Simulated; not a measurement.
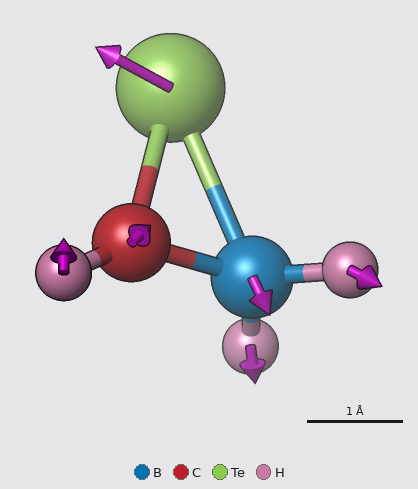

This is a relaxation of CH₃BTe. The starting structure is drawn; purple arrows show the displacements, 3 times their true length. The two geometries are superimposed by the best rigid fit.

Style: ball-and-stick. Shown at a tilt.

It is one of the separated reactants of a reaction.

All numbers below come from RKS PBE-D4/def2-SVP. Settings: force threshold 0.03 eV/Å; at most 250 steps.

**Which element moves most?**

Tellurium: up to 0.33 Å, against 0.15 Å for boron.

**What happened in the run?**

The Te atom moves most after the best rigid fit: 0.33 Å. Largest moves by element: Te 0.33 Å, B 0.15 Å, H 0.15 Å, C 0.13 Å. Near-neighbour distances that change, for instance: B–Te 2.228 → 2.601 Å, C–Te 2.095 → 2.007 Å, B–H 1.150 → 1.221 Å, C–H 1.060 → 1.103 Å. Among the angles between lasting bonds that change: B–C–Te 74.2° → 94.0°, Te–C–H 140.2° → 124.9°, C–B–Te 64.8° → 50.3°. After 6 geometry steps the energy has fallen by 15.1 kcal/mol. Largest force component: 2.5 eV/Å at the start, 0.015 eV/Å at the end.

The run behind this (6 atoms in its input) took 7 s of wall time on 2 threads of Arm Neoverse V2. Launch command: `dft run in.yaml --threads 2 --pin off --events-out ev --progress --plain --max-ram 4352MiB`. The host was shared with other jobs. The program was a development build.
